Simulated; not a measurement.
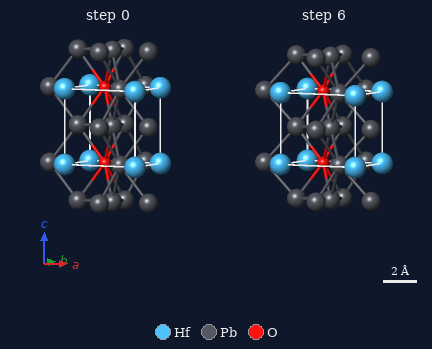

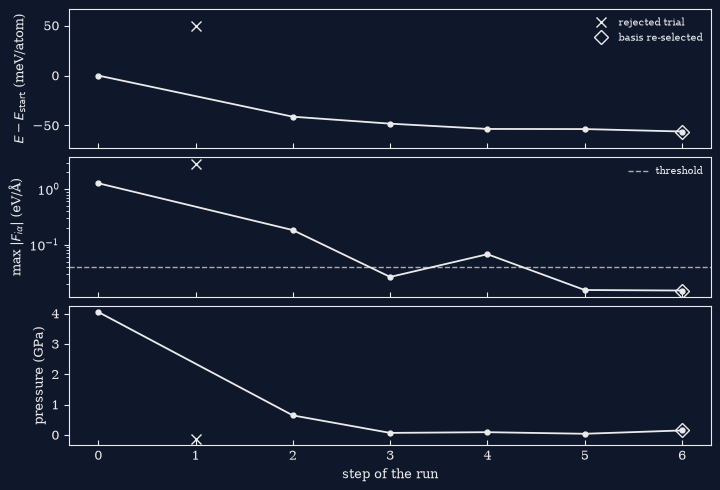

First and last geometry of a relaxation of a crystal of HfPb4O (a generated structure, set up in P-6m2) (coarse preliminary run), with the history of the run. Style: ball-and-stick. Shown: the cell of the calculation, from a free direction.

Method: DFT PBE, scalar-relativistic, plane waves, PAW. (plane-wave cutoff 420 eV; k-point mesh 3 × 3 × 4; occupations gaussian; smearing width 0.1 eV; no spin polarisation; cell and atoms relaxed; force threshold 0.04 eV/Å; at most 70 steps)

### Read the history and describe the run.

It converged. The largest moves relative to the cell, 0.11 Å, are those of Pb atoms. Hf and O stay in place. Cell: a = b 6.178 → 6.547 Å (+6.0 %), c 4.716 → 4.472 Å (−5.2 %). Volume +6.5 %. Some distances before and after: O–Pb 2.928 → 2.828 Å, Pb–Pb 2.986 → 3.032 Å, Pb–Pb 3.005 → 2.999 Å. Among the angles between lasting bonds that change: Pb–Pb–Pb 104.3° → 95.0°, Pb–Pb–Pb 64.2° → 71.6°, Pb–Pb–Pb 144.3° → 140.5°. The space group stays P-6m2 (No. 187). The energy falls by 56.0 meV per atom in 4 accepted moves (6 points after the start). Largest force component: 1.3 eV/Å at the start, 0.015 eV/Å at the end. The pressure goes from 4.05 to 0.15 GPa. The line search rejected the trial step at point 1 of the run, counted from 0. At 1 point the geometry stayed and the basis and grid were re-selected for the new cell (energy shift of 2.4 meV per atom at most each time).

Timing: the PBE cell relaxation behind this (6 atoms in its input) needed 82 s (wall time) on one thread of Intel Xeon at 2.7 GHz, with a peak memory of 0.45 GiB. Launch command: `dft run input.yaml --threads 1 --pin off --max-ram 2560MiB --backend cpu --events-out ev --progress --plain --runs-dir out`. The host was shared with other jobs. The program was a development build.
